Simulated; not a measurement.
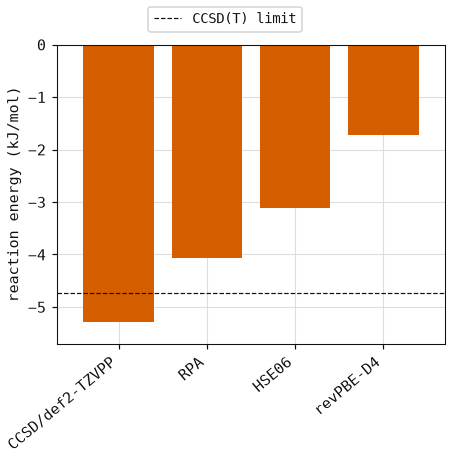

Electronic reaction energy of GeNH₂ClF₂ ([NH2][Ge]([F])([F])[Cl]) + C₂H₆FGeN (C[N](C)[Ge][F]) [singlet] → GeNH₂F₃ ([NH2][Ge]([F])([F])[F]) + C₂H₆ClGeN (C[N](C)[Ge][Cl]) [singlet] (SMILES in brackets) at several levels (functionals in def2-TZVPP unless a basis is named), isolated molecules at PBE0-D4 triple-zeta geometries, minima by their frequencies, no zero-point or thermal terms. The line is frozen-core CCSD(T) at the basis limit (MP2 extrapolated from triple and quadruple zeta, plus CCSD(T) less MP2 in a smaller set). RPA holds a correlation term that converges slowly with the basis, so part of the distance to the limit is basis error. No dispersion term is added to HSE06. The distance of CCSD/def2-TZVPP to the limit includes basis error.

Question: Which level comes closest to the line (CCSD(T) limit), and which misses most?

Answer: Closest CCSD/def2-TZVPP (−5.3 kJ/mol), against −4.7 kJ/mol; farthest revPBE-D4 (−1.7 kJ/mol).

Question: Give the values.

Answer:
| level | kJ/mol | less CCSD(T) limit |
| --- | --- | --- |
| CCSD/def2-TZVPP | −5.3 | −0.6 |
| RPA | −4.1 | 0.7 |
| HSE06 | −3.1 | 1.6 |
| revPBE-D4 | −1.7 | 3.0 |
| CCSD(T) limit | −4.7 | 0.0 |

Note: no scalar relativity up to krypton; outer-core shells are correlated without core-valence functions, which makes the correlated values less sure; one conformer of each flexible molecule.
